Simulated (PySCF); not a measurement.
```xyz
5
charge -1, multiplicity 1
Lu    0.0000    0.0000    0.0000
H     1.6418    0.0005    1.1619
H     0.0006    1.6416   -1.1621
H    -1.6427    0.0007    1.1606
H     0.0003   -1.6428   -1.1604
```

The computed structure is the end point of a PBE0/def2-TZVP with core potentials optimisation.

Work out the structure from the coordinates.

It has 5 atoms: 1 lutetium and 4 hydrogen (LuH₄⁻). This geometry has Td symmetry. Coordination: 1 Lu tetrahedral.

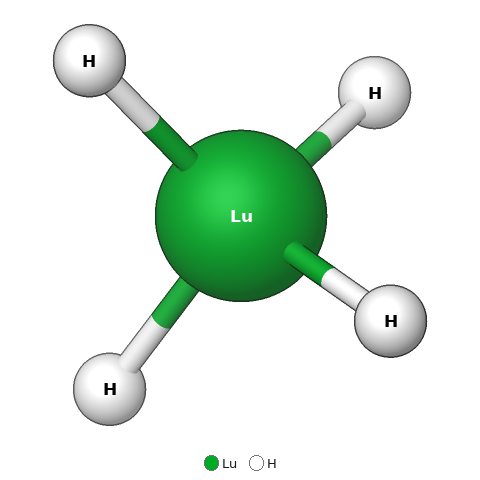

The search tried a few shapes and spins; others may lie lower.

The calculation behind this (5 atoms in its input) took 15 s (wall time) on 4 threads (processor not recorded).
